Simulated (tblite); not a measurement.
## Frequency calculation, with input and output: C$_{6}$H$_{8}$B$_{2}$

C$_{6}$H$_{8}$B$_{2}$, computed with GFN2-xTB harmonic vibrations, gas phase (tblite 0.8.0).

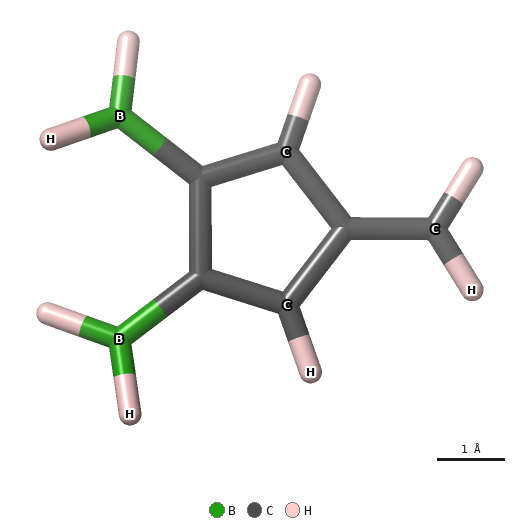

Figure 1. The structure as given in the input (stick view, seen at a tilt).

**Input**
```
{"job": {"kind": "ir", "xc": "GFN2-xTB", "basis": "xTB"}, "charge": 0, "multiplicity": 1}
B     -2.063412    -1.445644    -0.172379
C     -0.748237    -0.665172    -0.033185
C      0.493008    -1.221787    -0.006328
C      1.506061    -0.176238     0.034558
C      2.834794    -0.332723     0.062138
C      0.760191     1.074625     0.034517
C     -0.575632     0.818914     0.003459
B     -1.676691     1.886159     0.086758
H     -3.062645    -0.904434    -0.443944
H     -2.051160    -2.608543    -0.036069
H      0.726647    -2.271200    -0.028990
H      3.502698     0.512699     0.091635
H      3.288088    -1.310626     0.054801
H      1.227067     2.042562     0.072754
H     -2.775522     1.603024     0.365863
H     -1.392855     3.007329    -0.096999
```

The first line tells a small driver script what to run in tblite; the rest is the geometry in Å.

Run on 1 CPU thread, shared host.

Launch command:
```bash
OMP_NUM_THREADS=1 python <driver script> task.json out
```

**The program's output**
```
mode    cm-1     km/mol
  1      94.3      4.84
  2     109.4      1.23
  3     152.3      0.57
  4     170.5      4.16
  5     247.5      0.00
  6     252.0      0.59
  7     276.1      0.07
  8     389.9      0.45
  9     531.7      0.18
 10     578.0      1.72
 11     602.6      2.24
 12     608.2      2.56
 13     671.0      0.06
 14     730.1      5.31
 15     810.8    294.73
 16     818.2      1.50
 17     822.9     20.17
 18     834.2     27.94
 19     846.1     17.28
 20     847.4     14.59
 21     901.8     19.12
 22     947.0      3.01
 23     970.6      1.61
 24    1074.6      0.04
 25    1143.9      1.10
 26    1159.1      0.47
 27    1208.0    105.98
 28    1212.1     57.49
 29    1271.7      2.49
 30    1298.7     19.55
 31    1397.8      0.28
 32    1527.7    182.79
 33    1553.3     30.05
 34    1659.9     11.93
 35    2630.6    192.99
 36    2633.8    107.35
 37    2668.2    104.24
 38    2675.1    163.19
 39    3093.7      5.86
 40    3122.0      2.59
 41    3127.2      3.91
 42    3128.1     77.40
```

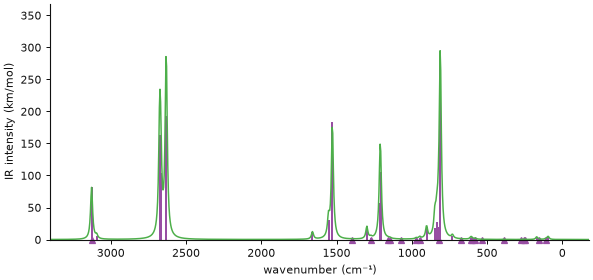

Figure 2. Harmonic infrared spectrum, unscaled: sticks (degenerate modes added up, dark ones marked on the axis) with a Lorentzian envelope of 16 cm⁻¹ full width, scaled to the tallest stick. 42 modes from 94 to 3128 cm⁻¹, none imaginary. The strongest line is at 811 cm⁻¹ (295 km/mol).

**Key numbers**

```tsv
quantity	value
outcome	converged
total energy	−525.2711 eV
zero-point energy	72.6200 kcal/mol
wall time	1.1 s
peak memory	0.18 GiB
```

Hardware used: one thread of Intel Xeon at 2.5 GHz. The machine was shared with other jobs.
